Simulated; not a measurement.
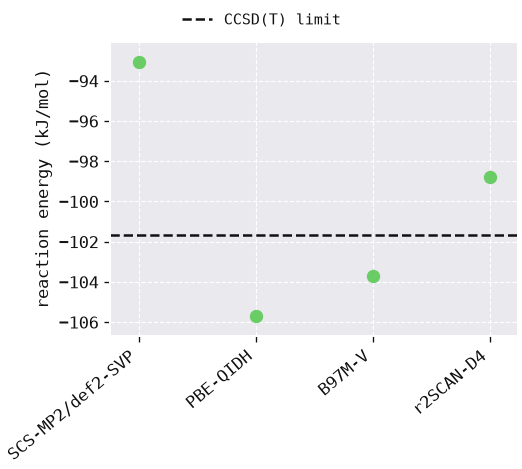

Electronic reaction energy of C₂H₈OSSi ([SiH3]OCCS) + H₂ ([H][H]) → C₂H₆S (CCS) + SiH₄O (O[SiH3]) (SMILES in brackets) at several levels (functionals in def2-TZVPP unless a basis is named), isolated molecules at PBE0-D4 triple-zeta geometries, minima by their frequencies, no zero-point or thermal terms. The line is frozen-core CCSD(T) at the basis limit (MP2 extrapolated from triple and quadruple zeta, plus CCSD(T) less MP2 in a smaller set). PBE-QIDH holds a correlation term that converges slowly with the basis, so part of the distance to the limit is basis error. No dispersion term is added to PBE-QIDH. The distance of SCS-MP2/def2-SVP to the limit includes basis error.

Question: What do zero-point energy and temperature add?

Answer: Zero-point change 20.5 kJ/mol; at 298.15 K and 1 bar the CCSD(T) limit plus thermal terms gives an enthalpy of reaction of −85.8 and a free energy of −97.2 kJ/mol (harmonic PBE0-D4 modes, ideal gas).

Question: What range do the values span, the line included?

Answer: From −105.7 kJ/mol (PBE-QIDH) to −93.1 kJ/mol (SCS-MP2/def2-SVP).

Note: one conformer of each flexible molecule.
